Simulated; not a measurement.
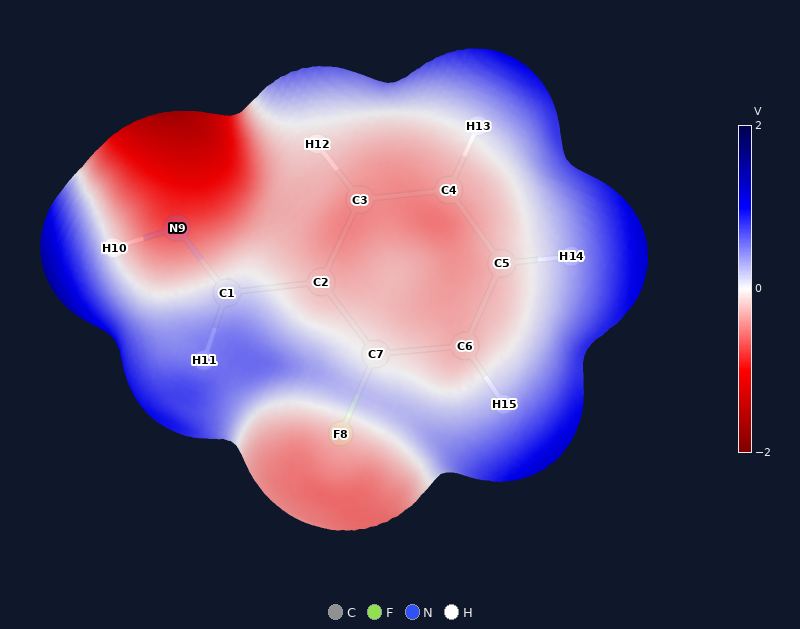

The picture shows: C7H6FN. The molecular electrostatic potential painted on the density surface at 0.002 e/bohr³, seen across its widest extent; red is negative and blue positive.

Geometry: B3LYP-D3(BJ)/def2-SVP.

These are results of isolated molecule in a Gaussian basis; Kohn-Sham density functional theory, functional PBE0, not measurements.

Input

```
crystal:
  periodic: [false, false, false]
  atoms:
    - {symbol: C, position_ang: [1.225738, -1.129425, 1.592057]}
    - {symbol: C, position_ang: [1.160342, -0.315303, 0.363012]}
    - {symbol: C, position_ang: [0.840939, 1.053641, 0.406882]}
    - {symbol: C, position_ang: [0.781575, 1.813074, -0.757927]}
    - {symbol: C, position_ang: [1.042577, 1.213575, -1.997709]}
    - {symbol: C, position_ang: [1.362072, -0.142925, -2.070153]}
    - {symbol: C, position_ang: [1.415696, -0.883395, -0.892384]}
    - {symbol: F, position_ang: [1.723995, -2.189709, -0.968494]}
    - {symbol: N, position_ang: [0.994962, -0.623450, 2.739874]}
    - {symbol: H, position_ang: [1.086508, -1.335854, 3.470518]}
    - {symbol: H, position_ang: [1.485875, -2.190278, 1.434834]}
    - {symbol: H, position_ang: [0.643367, 1.489750, 1.387770]}
    - {symbol: H, position_ang: [0.531937, 2.874899, -0.706275]}
    - {symbol: H, position_ang: [0.997286, 1.805399, -2.914832]}
    - {symbol: H, position_ang: [1.570496, -0.639251, -3.019376]}
basis:
  gaussian: {orbitals: def2-SVPD}
hamiltonian: {xc: pbe0}
output: {forces: true, orbitals: {seedname: orbitals}}
```

Run with:

```sh
dft run input.yaml --threads 4 --pin off --max-ram 7830MiB --events-out events.jsonl --progress --plain --runs-dir runs
```

Where is the surface potential most negative and most positive?

The most negative region (about −1.6 V) lies over N9, the most positive (about +1.4 V) over H10. N9 is a likely acceptor of a hydrogen bond.

How polar is the molecule by this calculation?

Its dipole moment is 1.15 D.

Time and hardware: the run behind this (15 atoms in its input) took 9.6 s of wall time on 4 threads of Arm Neoverse V1. The host was shared, so the time is rough. The program was a development build.
